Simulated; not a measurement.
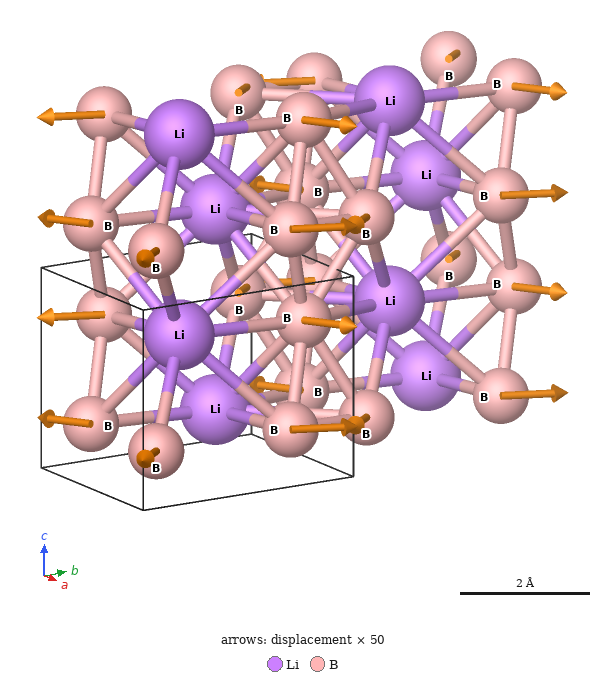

A relaxation of crystalline LiB3 (built on the Ni3Sn (D0_19)_194 type) (coarse preliminary run). The starting structure is drawn; orange arrows show the displacements (the part carried along by the change of the cell is left out), magnified 50 times.

Style: ball-and-stick. Shown: the cell of the calculation, repeated 1 × 2 × 2 with one cell outlined, slightly off an axis.

Case: Ni3Sn (D0_19) type (P6_3/mmc, No. 194).

The calculation used DFT PBE, scalar-relativistic, plane waves, PAW. Settings: plane-wave cutoff 420 eV; k-point mesh 6 × 6 × 6; occupations gaussian; smearing width 0.1 eV; no spin polarisation; cell and atoms relaxed; force threshold 0.04 eV/Å; at most 70 steps.

> Describe the change and its energy.

The largest moves relative to the cell, 0.022 Å, are those of B atoms. Li stays in place. Cell: a = b 4.964 → 4.920 Å (−0.9 %), c 3.155 → 3.258 Å (+3.3 %). Volume +1.4 %. Among the contacts that change: B–B 1.788 → 1.734 Å, B–Li 2.419 → 2.457 Å, B–B 1.885 → 1.912 Å, B–Li 2.514 → 2.496 Å. The space group stays P6_3/mmc (No. 194). After 3 accepted moves (5 points after the start) the energy has fallen by 0.150 eV per cell of the calculation. Largest force component: 0.61 eV/Å at the start, 0.0085 eV/Å at the end. Pressure: 0.23 GPa at the start and 0.07 GPa at the end. The line search rejected the trial step at point 2 of the run. The SCF was repeated once at an unchanged geometry on a basis and grid sized afresh for the cell, which shifted the energy by 1.5 meV per cell of the calculation at most.

The PBE cell relaxation behind this (8 atoms in its input) took 20 s of wall time on one thread of Intel Xeon Platinum 8259CL (Skylake/Cascade Lake), with a peak memory of 0.4 GiB. Command: `dft run input.yaml --threads 1 --pin off --max-ram 2560MiB --backend cpu --events-out ev --progress --plain --runs-dir out`. The host was shared, so the time is rough. The program was a development build.
